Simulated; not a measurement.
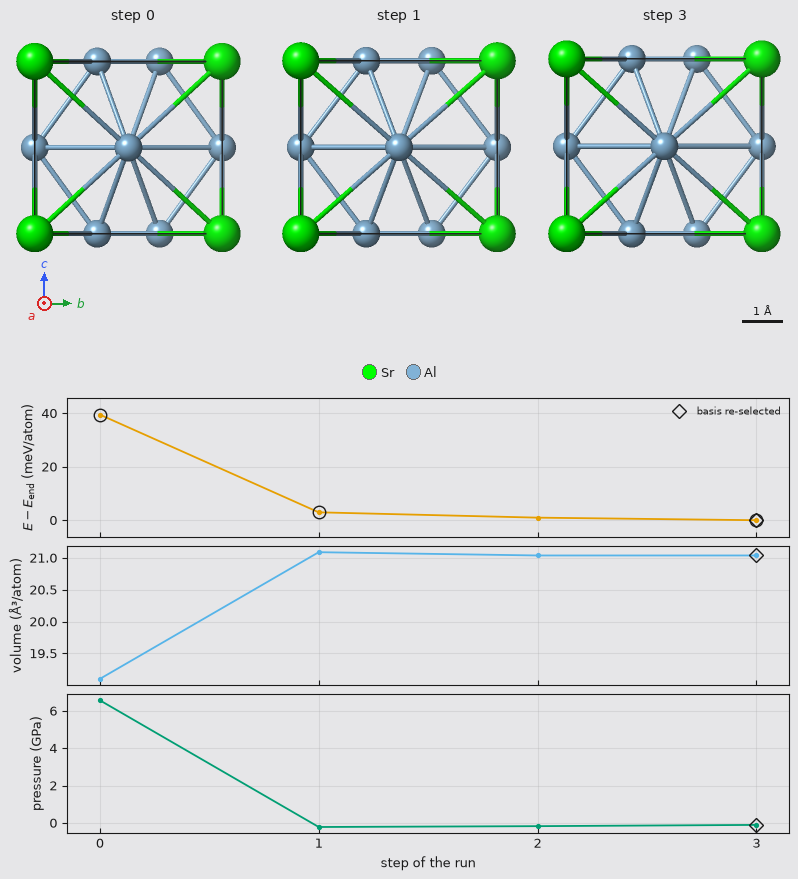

Frames of a relaxation of a crystal of SrAl₅ (a generated structure, set up in P6/mmm) (coarse preliminary run), marked on the history of the run. Style: ball-and-stick. Shown: the cell of the calculation, along the a axis.

Computed with DFT PBE, scalar-relativistic, plane waves, PAW.

Input file:
```yaml
crystal:
  lattice:
    - [5.49757573, 0.0, 0.0]
    - [-2.74878787, 4.76104024, 0.0]
    - [0.0, 0.0, 4.37830771]
  atoms:
    - { symbol: Sr, position: [0.0, 0.0, 0.0] }
    - { symbol: Al, position: [0.33333333, 0.66666667, 0.0] }
    - { symbol: Al, position: [0.66666667, 0.33333333, 0.0] }
    - { symbol: Al, position: [0.5, 0.0, 0.5] }
    - { symbol: Al, position: [0.5, 0.5, 0.5] }
    - { symbol: Al, position: [0.0, 0.5, 0.5] }
basis:
  ecutwfc: 420
kpoints:
  mp_grid: { grid: [6, 6, 4] }
hamiltonian:
  xc: pbe
scf:
  occupations: { method: gaussian, width: 0.1 }
  lower_state_search: "off"
output:
  forces: true
  stress: true
  eigenvalues: true
relax:
  adjacent_minimum: "off"
  f_tol: 0.04
  max_steps: 70
  cell: { stress_tol: 0.4 }
```

Launched with:
```bash
dft run input.yaml --threads 1 --pin off --max-ram 2048MiB --backend cpu --events-out ev --progress --plain --runs-dir out
```

What happens along the run?

Over 2 accepted moves (3 points after the start) the energy falls by 39.5 meV per atom. All forces vanish by symmetry, so only the cell relaxes. The pressure goes from 6.56 to −0.11 GPa. The SCF was repeated once at an unchanged geometry on a basis and grid sized afresh for the cell, which shifted the energy by 1.0 meV per atom at most. No atom moves by more than 0.005 Å relative to the cell. The drawn cell changes as follows: a = b 5.498 → 5.728 Å (+4.2 %), c 4.378 → 4.443 Å (+1.5 %); the volume changes by +10.1 %. Some distances before and after: Sr1–Al2 3.174 → 3.307 Å, Al4–Al5 2.749 → 2.864 Å, Sr1–Al4 3.514 → 3.624 Å, Al2–Al4 2.704 → 2.769 Å. The space group stays P6/mmm (No. 191). The run took 11 s on 1 thread of Arm Neoverse V2, on a shared host, peak memory 0.36 GiB. Energy changes below include the shifts from bases selected anew. From step 0 to 1: volume +10.4 %, energy −36.5 meV per atom. From step 1 to 3: volume −0.2 %, energy −3.0 meV per atom.

| step | E − E(0), meV/atom | pressure, GPa | volume, Å³/atom | note |
| --- | --- | --- | --- | --- |
| 0 | 0.00 | 6.56 | 19.100 |  |
| 1 | -36.52 | -0.22 | 21.089 |  |
| 2 | -38.51 | -0.17 | 21.038 |  |
| 3 | -39.47 | -0.11 | 21.038 | same geometry, new basis |
